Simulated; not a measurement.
## Run report: CH7BO, molecular dynamics (part 1 of 5)

CH7BO, computed with RKS BLYP/6-31G*.

It belongs to a series of runs on one base structure; here: dynamics from the highest image of the converged band. Figures and captions count atoms from 1; the log counts them from 0 in places.

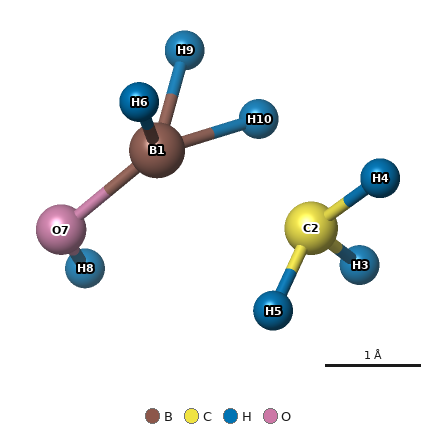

*The input geometry (ball-and-stick view, seen at a tilt; atoms are numbered from 1 in the order of the input).*

Bond lengths as drawn: B–H 1.20 to 1.34 Å, B–O 1.42 Å, C–H 1.10 to 1.11 Å and H–O 0.98 Å.

Results in brief

- outcome: finished
- mean temperature over the second half: 1735 K
- trajectory: 200 steps, 100 fs
- ensemble: nve
- temperature in the input: 300.0 K
- time step: 0.5 fs
- potential energy (last step): −3872.7090 eV
- mean-field energy (last step): −3872.7090 eV
- largest force (length of the vector) (last step): 2.504 eV/Å
- hardware: 1 thread of Intel Xeon (Granite Rapids), 32 GiB of memory available, shared host
- wall time: 2.5 min
- peak memory: 0.12 GiB

Remarks

So short a trajectory is not equilibrated.

The input
```yaml
crystal:
  periodic: [false, false, false]
  atoms:
    - { symbol: B, position_ang: [0.007768, -0.422064, 0.12867] }
    - { symbol: C, position_ang: [-0.0659, -0.073217, 1.917372] }
    - { symbol: H, position_ang: [-0.908484, -0.453621, 2.523074] }
    - { symbol: H, position_ang: [0.879264, -0.235402, 2.456586] }
    - { symbol: H, position_ang: [-0.2243, 1.006978, 1.778686] }
    - { symbol: H, position_ang: [1.111446, -0.100645, -0.206214] }
    - { symbol: O, position_ang: [-1.096308, 0.094978, -0.594544] }
    - { symbol: H, position_ang: [-1.959328, -0.181565, -0.229627] }
    - { symbol: H, position_ang: [0.075399, -1.758916, 0.109996] }
    - { symbol: H, position_ang: [-0.091256, -1.295226, 1.062401] }
basis:
  gaussian: { orbitals: "6-31G*" }
hamiltonian:
  xc: blyp
md:
  timestep: 0.5
  n_steps: 200
  ensemble: nve
  temperature: 300.0
  initial_velocities: maxwell_boltzmann
  seed: 6102
```

Launch command:
```bash
dft run input.yaml --threads 1 --pin off --max-ram 2048MiB --backend cpu --events-out ev --progress --plain --runs-dir out
```

Output
```
Engine: dft, x86_64-unknown-linux-gnu
Functional definition: BLYP
  parameter beta = 0.0042
  parameter a = 0.04918
  parameter b = 0.132
  parameter c = 0.2533
  parameter d = 0.349
  exchange = b88_x(beta = beta)
  correlation = lyp_c(a = a, b = b, c = c, d = d)
767 factors; their error is unknown
mean field evaluation 1: about -3862.2077 eV, gradient 6.6e1 eV
mean field evaluation 2: about -3838.0074 eV, gradient 1.2e2 eV
mean field evaluation 4: about -3871.0694 eV, gradient 9.2e0 eV
mean field evaluation 8: about -3871.2575 eV, gradient 1.2e-1 eV
mean field evaluation 16: about -3871.2113 eV, gradient 6.9e-5 eV
mean field -3871.21132903 eV, -142.2643923404 hartree, gradient 1.4e-5 eV, S^2 0.000000; 0 other end points of the search recorded, 0 dependent functions left out
the calculation of the forces begins
reference -3871.21157894 eV, -142.2644015246 hartree; 13, 13 occupied and 46, 46 virtual orbitals, 767 factors
md step     0: t =     0.00 fs  T =   300.0 K  F+E_penalty+E_count = -3871.21132903 eV  E_kin = 0.310224 eV  conserved = -3870.90110503 eV  (26 SCF iters)
these checks for a lower state are left out or cut short: starts, cluster_reference, orbital_swaps, neighbouring_geometries, increment
767 factors; their error is unknown
mean field -3871.20344189 eV, -142.2641024935 hartree, gradient 2.0e-5 eV, S^2 0.000000; 0 other end points of the search recorded, 0 dependent functions left out
the calculation of the forces begins
reference -3871.20369149 eV, -142.2641116661 hartree; 13, 13 occupied and 46, 46 virtual orbitals, 767 factors
md step     1: t =     0.50 fs  T =   292.5 K  F+E_penalty+E_count = -3871.20344189 eV  E_kin = 0.302454 eV  conserved = -3870.90098776 eV  (29 SCF iters)
[... from here on the SCF iterations and repeated set-up lines of each step are left out, up to the last step ...]
md step     2: t =     1.00 fs  T =   271.4 K  F+E_penalty+E_count = -3871.18134292 eV  E_kin = 0.280691 eV  conserved = -3870.90065224 eV  (29 SCF iters)
md step     3: t =     1.50 fs  T =   241.9 K  F+E_penalty+E_count = -3871.15032395 eV  E_kin = 0.250122 eV  conserved = -3870.90020157 eV  (29 SCF iters)
md step     4: t =     2.00 fs  T =   210.5 K  F+E_penalty+E_count = -3871.11746959 eV  E_kin = 0.217696 eV  conserved = -3870.89977375 eV  (29 SCF iters)
md step     5: t =     2.50 fs  T =   183.7 K  F+E_penalty+E_count = -3871.08949450 eV  E_kin = 0.189997 eV  conserved = -3870.89949730 eV  (29 SCF iters)
md step     6: t =     3.00 fs  T =   165.6 K  F+E_penalty+E_count = -3871.07073713 eV  E_kin = 0.171291 eV  conserved = -3870.89944630 eV  (30 SCF iters)
md step     7: t =     3.50 fs  T =   157.0 K  F+E_penalty+E_count = -3871.06201159 eV  E_kin = 0.162400 eV  conserved = -3870.89961189 eV  (30 SCF iters)
md step     8: t =     4.00 fs  T =   155.5 K  F+E_penalty+E_count = -3871.06074288 eV  E_kin = 0.160836 eV  conserved = -3870.89990728 eV  (30 SCF iters)
md step     9: t =     4.50 fs  T =   156.8 K  F+E_penalty+E_count = -3871.06230722 eV  E_kin = 0.162103 eV  conserved = -3870.90020417 eV  (30 SCF iters)
md step    10: t =     5.00 fs  T =   156.3 K  F+E_penalty+E_count = -3871.06202123 eV  E_kin = 0.161637 eV  conserved = -3870.90038410 eV  (30 SCF iters)
md step    11: t =     5.50 fs  T =   151.4 K  F+E_penalty+E_count = -3871.05698906 eV  E_kin = 0.156605 eV  conserved = -3870.90038382 eV  (30 SCF iters)
md step    12: t =     6.00 fs  T =   142.0 K  F+E_penalty+E_count = -3871.04709201 eV  E_kin = 0.146871 eV  conserved = -3870.90022070 eV  (30 SCF iters)
md step    13: t =     6.50 fs  T =   130.3 K  F+E_penalty+E_count = -3871.03473695 eV  E_kin = 0.134754 eV  conserved = -3870.89998339 eV  (30 SCF iters)
md step    14: t =     7.00 fs  T =   119.7 K  F+E_penalty+E_count = -3871.02351687 eV  E_kin = 0.123732 eV  conserved = -3870.89978464 eV  (30 SCF iters)
md step    15: t =     7.50 fs  T =   113.0 K  F+E_penalty+E_count = -3871.01649877 eV  E_kin = 0.116799 eV  conserved = -3870.89969939 eV  (30 SCF iters)
md step    16: t =     8.00 fs  T =   111.5 K  F+E_penalty+E_count = -3871.01506547 eV  E_kin = 0.115335 eV  conserved = -3870.89973015 eV  (30 SCF iters)
md step    17: t =     8.50 fs  T =   115.1 K  F+E_penalty+E_count = -3871.01883207 eV  E_kin = 0.119008 eV  conserved = -3870.89982416 eV  (26 SCF iters)
md step    18: t =     9.00 fs  T =   122.3 K  F+E_penalty+E_count = -3871.02640187 eV  E_kin = 0.126480 eV  conserved = -3870.89992197 eV  (29 SCF iters)
md step    19: t =     9.50 fs  T =   131.8 K  F+E_penalty+E_count = -3871.03626407 eV  E_kin = 0.136271 eV  conserved = -3870.89999271 eV  (30 SCF iters)
md step    20: t =    10.00 fs  T =   142.4 K  F+E_penalty+E_count = -3871.04729269 eV  E_kin = 0.147255 eV  conserved = -3870.90003740 eV  (30 SCF iters)
md step    21: t =    10.50 fs  T =   153.5 K  F+E_penalty+E_count = -3871.05877440 eV  E_kin = 0.158705 eV  conserved = -3870.90006932 eV  (30 SCF iters)
md step    22: t =    11.00 fs  T =   164.5 K  F+E_penalty+E_count = -3871.07022826 eV  E_kin = 0.170132 eV  conserved = -3870.90009598 eV  (30 SCF iters)
md step    23: t =    11.50 fs  T =   175.2 K  F+E_penalty+E_count = -3871.08128961 eV  E_kin = 0.181177 eV  conserved = -3870.90011299 eV  (30 SCF iters)
md step    24: t =    12.00 fs  T =   185.3 K  F+E_penalty+E_count = -3871.09175032 eV  E_kin = 0.191638 eV  conserved = -3870.90011241 eV  (30 SCF iters)
md step    25: t =    12.50 fs  T =   194.9 K  F+E_penalty+E_count = -3871.10165369 eV  E_kin = 0.201560 eV  conserved = -3870.90009341 eV  (30 SCF iters)
md step    26: t =    13.00 fs  T =   204.3 K  F+E_penalty+E_count = -3871.11129410 eV  E_kin = 0.211229 eV  conserved = -3870.90006543 eV  (30 SCF iters)
md step    27: t =    13.50 fs  T =   213.8 K  F+E_penalty+E_count = -3871.12107974 eV  E_kin = 0.221040 eV  conserved = -3870.90003961 eV  (29 SCF iters)
md step    28: t =    14.00 fs  T =   223.7 K  F+E_penalty+E_count = -3871.13138685 eV  E_kin = 0.231372 eV  conserved = -3870.90001509 eV  (29 SCF iters)
md step    29: t =    14.50 fs  T =   234.6 K  F+E_penalty+E_count = -3871.14258563 eV  E_kin = 0.242608 eV  conserved = -3870.89997800 eV  (29 SCF iters)
md step    30: t =    15.00 fs  T =   246.9 K  F+E_penalty+E_count = -3871.15524116 eV  E_kin = 0.255322 eV  conserved = -3870.89991893 eV  (29 SCF iters)
md step    31: t =    15.50 fs  T =   261.5 K  F+E_penalty+E_count = -3871.17023282 eV  E_kin = 0.270379 eV  conserved = -3870.89985421 eV  (29 SCF iters)
md step    32: t =    16.00 fs  T =   279.2 K  F+E_penalty+E_count = -3871.18850451 eV  E_kin = 0.288682 eV  conserved = -3870.89982251 eV  (29 SCF iters)
md step    33: t =    16.50 fs  T =   300.4 K  F+E_penalty+E_count = -3871.21050801 eV  E_kin = 0.310655 eV  conserved = -3870.89985312 eV  (29 SCF iters)
md step    34: t =    17.00 fs  T =   324.8 K  F+E_penalty+E_count = -3871.23580327 eV  E_kin = 0.335868 eV  conserved = -3870.89993560 eV  (29 SCF iters)
md step    35: t =    17.50 fs  T =   351.2 K  F+E_penalty+E_count = -3871.26324154 eV  E_kin = 0.363215 eV  conserved = -3870.90002647 eV  (26 SCF iters)
md step    36: t =    18.00 fs  T =   378.6 K  F+E_penalty+E_count = -3871.29163609 eV  E_kin = 0.391550 eV  conserved = -3870.90008566 eV  (29 SCF iters)
md step    37: t =    18.50 fs  T =   406.4 K  F+E_penalty+E_count = -3871.32040184 eV  E_kin = 0.420300 eV  conserved = -3870.90010221 eV  (29 SCF iters)
md step    38: t =    19.00 fs  T =   434.9 K  F+E_penalty+E_count = -3871.34978654 eV  E_kin = 0.449705 eV  conserved = -3870.90008187 eV  (30 SCF iters)
md step    39: t =    19.50 fs  T =   465.0 K  F+E_penalty+E_count = -3871.38083884 eV  E_kin = 0.480825 eV  conserved = -3870.90001385 eV  (31 SCF iters)
md step    40: t =    20.00 fs  T =   498.7 K  F+E_penalty+E_count = -3871.41554089 eV  E_kin = 0.515677 eV  conserved = -3870.89986430 eV  (30 SCF iters)
md step    41: t =    20.50 fs  T =   539.1 K  F+E_penalty+E_count = -3871.45714419 eV  E_kin = 0.557510 eV  conserved = -3870.89963397 eV  (30 SCF iters)
md step    42: t =    21.00 fs  T =   590.3 K  F+E_penalty+E_count = -3871.50987485 eV  E_kin = 0.610432 eV  conserved = -3870.89944285 eV  (30 SCF iters)
md step    43: t =    21.50 fs  T =   655.1 K  F+E_penalty+E_count = -3871.57692277 eV  E_kin = 0.677414 eV  conserved = -3870.89950835 eV  (29 SCF iters)
md step    44: t =    22.00 fs  T =   732.4 K  F+E_penalty+E_count = -3871.65725539 eV  E_kin = 0.757316 eV  conserved = -3870.89993910 eV  (29 SCF iters)
md step    45: t =    22.50 fs  T =   815.8 K  F+E_penalty+E_count = -3871.74420772 eV  E_kin = 0.843650 eV  conserved = -3870.90055758 eV  (29 SCF iters)
md step    46: t =    23.00 fs  T =   896.7 K  F+E_penalty+E_count = -3871.82822476 eV  E_kin = 0.927212 eV  conserved = -3870.90101279 eV  (29 SCF iters)
md step    47: t =    23.50 fs  T =   968.1 K  F+E_penalty+E_count = -3871.90211371 eV  E_kin = 1.001046 eV  conserved = -3870.90106806 eV  (29 SCF iters)
md step    48: t =    24.00 fs  T =  1028.9 K  F+E_penalty+E_count = -3871.96470262 eV  E_kin = 1.063956 eV  conserved = -3870.90074658 eV  (28 SCF iters)
md step    49: t =    24.50 fs  T =  1083.5 K  F+E_penalty+E_count = -3872.02065131 eV  E_kin = 1.120387 eV  conserved = -3870.90026437 eV  (29 SCF iters)
md step    50: t =    25.00 fs  T =  1138.6 K  F+E_penalty+E_count = -3872.07724099 eV  E_kin = 1.177355 eV  conserved = -3870.89988568 eV  (29 SCF iters)
md step    51: t =    25.50 fs  T =  1199.6 K  F+E_penalty+E_count = -3872.14029643 eV  E_kin = 1.240490 eV  conserved = -3870.89980630 eV  (29 SCF iters)
md step    52: t =    26.00 fs  T =  1267.8 K  F+E_penalty+E_count = -3872.21111305 eV  E_kin = 1.311025 eV  conserved = -3870.90008780 eV  (29 SCF iters)
md step    53: t =    26.50 fs  T =  1339.2 K  F+E_penalty+E_count = -3872.28547163 eV  E_kin = 1.384829 eV  conserved = -3870.90064309 eV  (26 SCF iters)
md step    54: t =    27.00 fs  T =  1405.9 K  F+E_penalty+E_count = -3872.35502094 eV  E_kin = 1.453765 eV  conserved = -3870.90125571 eV  (29 SCF iters)
md step    55: t =    27.50 fs  T =  1459.4 K  F+E_penalty+E_count = -3872.41072425 eV  E_kin = 1.509100 eV  conserved = -3870.90162448 eV  (29 SCF iters)
md step    56: t =    28.00 fs  T =  1495.1 K  F+E_penalty+E_count = -3872.44755983 eV  E_kin = 1.546087 eV  conserved = -3870.90147289 eV  (29 SCF iters)
md step    57: t =    28.50 fs  T =  1516.1 K  F+E_penalty+E_count = -3872.46856488 eV  E_kin = 1.567783 eV  conserved = -3870.90078226 eV  (29 SCF iters)
md step    58: t =    29.00 fs  T =  1532.5 K  F+E_penalty+E_count = -3872.48470623 eV  E_kin = 1.584718 eV  conserved = -3870.89998837 eV  (30 SCF iters)
md step    59: t =    29.50 fs  T =  1555.4 K  F+E_penalty+E_count = -3872.50815288 eV  E_kin = 1.608431 eV  conserved = -3870.89972195 eV  (29 SCF iters)
md step    60: t =    30.00 fs  T =  1588.8 K  F+E_penalty+E_count = -3872.54314069 eV  E_kin = 1.642993 eV  conserved = -3870.90014764 eV  (30 SCF iters)
md step    61: t =    30.50 fs  T =  1627.3 K  F+E_penalty+E_count = -3872.58357691 eV  E_kin = 1.682777 eV  conserved = -3870.90079965 eV  (30 SCF iters)
md step    62: t =    31.00 fs  T =  1661.9 K  F+E_penalty+E_count = -3872.61964393 eV  E_kin = 1.718489 eV  conserved = -3870.90115537 eV  (30 SCF iters)
md step    63: t =    31.50 fs  T =  1687.0 K  F+E_penalty+E_count = -3872.64557007 eV  E_kin = 1.744475 eV  conserved = -3870.90109540 eV  (29 SCF iters)
md step    64: t =    32.00 fs  T =  1703.0 K  F+E_penalty+E_count = -3872.66181706 eV  E_kin = 1.761007 eV  conserved = -3870.90081014 eV  (29 SCF iters)
md step    65: t =    32.50 fs  T =  1713.6 K  F+E_penalty+E_count = -3872.67250871 eV  E_kin = 1.771985 eV  conserved = -3870.90052399 eV  (30 SCF iters)
md step    66: t =    33.00 fs  T =  1722.9 K  F+E_penalty+E_count = -3872.68197585 eV  E_kin = 1.781606 eV  conserved = -3870.90036992 eV  (29 SCF iters)
md step    67: t =    33.50 fs  T =  1733.1 K  F+E_penalty+E_count = -3872.69253387 eV  E_kin = 1.792139 eV  conserved = -3870.90039466 eV  (30 SCF iters)
md step    68: t =    34.00 fs  T =  1743.6 K  F+E_penalty+E_count = -3872.70365379 eV  E_kin = 1.803069 eV  conserved = -3870.90058527 eV  (29 SCF iters)
md step    69: t =    34.50 fs  T =  1751.6 K  F+E_penalty+E_count = -3872.71217011 eV  E_kin = 1.811295 eV  conserved = -3870.90087490 eV  (30 SCF iters)
md step    70: t =    35.00 fs  T =  1752.7 K  F+E_penalty+E_count = -3872.71349969 eV  E_kin = 1.812391 eV  conserved = -3870.90110896 eV  (30 SCF iters)
md step    71: t =    35.50 fs  T =  1743.7 K  F+E_penalty+E_count = -3872.70419321 eV  E_kin = 1.803126 eV  conserved = -3870.90106750 eV  (26 SCF iters)
md step    72: t =    36.00 fs  T =  1725.7 K  F+E_penalty+E_count = -3872.68519575 eV  E_kin = 1.784541 eV  conserved = -3870.90065458 eV  (29 SCF iters)
md step    73: t =    36.50 fs  T =  1704.7 K  F+E_penalty+E_count = -3872.66291516 eV  E_kin = 1.762772 eV  conserved = -3870.90014309 eV  (28 SCF iters)
md step    74: t =    37.00 fs  T =  1687.4 K  F+E_penalty+E_count = -3872.64495249 eV  E_kin = 1.744916 eV  conserved = -3870.90003647 eV  (29 SCF iters)
md step    75: t =    37.50 fs  T =  1675.3 K  F+E_penalty+E_count = -3872.63286978 eV  E_kin = 1.732378 eV  conserved = -3870.90049137 eV  (30 SCF iters)
md step    76: t =    38.00 fs  T =  1662.3 K  F+E_penalty+E_count = -3872.62004694 eV  E_kin = 1.718980 eV  conserved = -3870.90106681 eV  (30 SCF iters)
md step    77: t =    38.50 fs  T =  1640.8 K  F+E_penalty+E_count = -3872.59794305 eV  E_kin = 1.696715 eV  conserved = -3870.90122762 eV  (30 SCF iters)
md step    78: t =    39.00 fs  T =  1608.3 K  F+E_penalty+E_count = -3872.56396351 eV  E_kin = 1.663116 eV  conserved = -3870.90084724 eV  (30 SCF iters)
md step    79: t =    39.50 fs  T =  1570.0 K  F+E_penalty+E_count = -3872.52365734 eV  E_kin = 1.623481 eV  conserved = -3870.90017597 eV  (31 SCF iters)
md step    80: t =    40.00 fs  T =  1535.3 K  F+E_penalty+E_count = -3872.48721837 eV  E_kin = 1.587666 eV  conserved = -3870.89955199 eV  (30 SCF iters)
md step    81: t =    40.50 fs  T =  1513.5 K  F+E_penalty+E_count = -3872.46432988 eV  E_kin = 1.565118 eV  conserved = -3870.89921144 eV  (30 SCF iters)
md step    82: t =    41.00 fs  T =  1509.7 K  F+E_penalty+E_count = -3872.46035150 eV  E_kin = 1.561103 eV  conserved = -3870.89924828 eV  (29 SCF iters)
md step    83: t =    41.50 fs  T =  1523.2 K  F+E_penalty+E_count = -3872.47472759 eV  E_kin = 1.575100 eV  conserved = -3870.89962740 eV  (30 SCF iters)
md step    84: t =    42.00 fs  T =  1548.6 K  F+E_penalty+E_count = -3872.50153407 eV  E_kin = 1.601337 eV  conserved = -3870.90019713 eV  (31 SCF iters)
md step    85: t =    42.50 fs  T =  1577.5 K  F+E_penalty+E_count = -3872.53194638 eV  E_kin = 1.631238 eV  conserved = -3870.90070795 eV  (30 SCF iters)
md step    86: t =    43.00 fs  T =  1602.7 K  F+E_penalty+E_count = -3872.55821246 eV  E_kin = 1.657329 eV  conserved = -3870.90088323 eV  (30 SCF iters)
md step    87: t =    43.50 fs  T =  1622.0 K  F+E_penalty+E_count = -3872.57783946 eV  E_kin = 1.677240 eV  conserved = -3870.90059906 eV  (30 SCF iters)
md step    88: t =    44.00 fs  T =  1639.2 K  F+E_penalty+E_count = -3872.59516163 eV  E_kin = 1.695056 eV  conserved = -3870.90010589 eV  (31 SCF iters)
md step    89: t =    44.50 fs  T =  1660.8 K  F+E_penalty+E_count = -3872.61733108 eV  E_kin = 1.717384 eV  conserved = -3870.89994732 eV  (26 SCF iters)
md step    90: t =    45.00 fs  T =  1688.5 K  F+E_penalty+E_count = -3872.64641536 eV  E_kin = 1.746010 eV  conserved = -3870.90040553 eV  (30 SCF iters)
md step    91: t =    45.50 fs  T =  1715.9 K  F+E_penalty+E_count = -3872.67548151 eV  E_kin = 1.774362 eV  conserved = -3870.90111972 eV  (31 SCF iters)
md step    92: t =    46.00 fs  T =  1733.2 K  F+E_penalty+E_count = -3872.69377924 eV  E_kin = 1.792292 eV  conserved = -3870.90148718 eV  (29 SCF iters)
md step    93: t =    46.50 fs  T =  1735.1 K  F+E_penalty+E_count = -3872.69552816 eV  E_kin = 1.794256 eV  conserved = -3870.90127213 eV  (29 SCF iters)
md step    94: t =    47.00 fs  T =  1724.2 K  F+E_penalty+E_count = -3872.68368792 eV  E_kin = 1.783001 eV  conserved = -3870.90068680 eV  (30 SCF iters)
md step    95: t =    47.50 fs  T =  1708.8 K  F+E_penalty+E_count = -3872.66709470 eV  E_kin = 1.767006 eV  conserved = -3870.90008839 eV  (30 SCF iters)
md step    96: t =    48.00 fs  T =  1697.5 K  F+E_penalty+E_count = -3872.65507005 eV  E_kin = 1.755335 eV  conserved = -3870.89973456 eV  (30 SCF iters)
md step    97: t =    48.50 fs  T =  1695.7 K  F+E_penalty+E_count = -3872.65326196 eV  E_kin = 1.753538 eV  conserved = -3870.89972427 eV  (30 SCF iters)
md step    98: t =    49.00 fs  T =  1703.8 K  F+E_penalty+E_count = -3872.66189822 eV  E_kin = 1.761868 eV  conserved = -3870.90002986 eV  (29 SCF iters)
md step    99: t =    49.50 fs  T =  1717.1 K  F+E_penalty+E_count = -3872.67613085 eV  E_kin = 1.775599 eV  conserved = -3870.90053177 eV  (30 SCF iters)
md step   100: t =    50.00 fs  T =  1728.1 K  F+E_penalty+E_count = -3872.68798673 eV  E_kin = 1.786963 eV  conserved = -3870.90102357 eV  (30 SCF iters)
md step   101: t =    50.50 fs  T =  1729.6 K  F+E_penalty+E_count = -3872.68977495 eV  E_kin = 1.788555 eV  conserved = -3870.90122004 eV  (30 SCF iters)
md step   102: t =    51.00 fs  T =  1719.0 K  F+E_penalty+E_count = -3872.67852127 eV  E_kin = 1.777627 eV  conserved = -3870.90089463 eV  (30 SCF iters)
md step   103: t =    51.50 fs  T =  1701.1 K  F+E_penalty+E_count = -3872.65918216 eV  E_kin = 1.759039 eV  conserved = -3870.90014309 eV  (28 SCF iters)
md step   104: t =    52.00 fs  T =  1685.9 K  F+E_penalty+E_count = -3872.64287734 eV  E_kin = 1.743394 eV  conserved = -3870.89948299 eV  (28 SCF iters)
md step   105: t =    52.50 fs  T =  1682.4 K  F+E_penalty+E_count = -3872.63919624 eV  E_kin = 1.739761 eV  conserved = -3870.89943540 eV  (28 SCF iters)
md step   106: t =    53.00 fs  T =  1691.1 K  F+E_penalty+E_count = -3872.64874552 eV  E_kin = 1.748782 eV  conserved = -3870.89996304 eV  (28 SCF iters)
md step   107: t =    53.50 fs  T =  1705.0 K  F+E_penalty+E_count = -3872.66364259 eV  E_kin = 1.763077 eV  conserved = -3870.90056515 eV  (26 SCF iters)
md step   108: t =    54.00 fs  T =  1715.4 K  F+E_penalty+E_count = -3872.67470472 eV  E_kin = 1.773854 eV  conserved = -3870.90085078 eV  (29 SCF iters)
md step   109: t =    54.50 fs  T =  1718.1 K  F+E_penalty+E_count = -3872.67742150 eV  E_kin = 1.776634 eV  conserved = -3870.90078701 eV  (29 SCF iters)
```
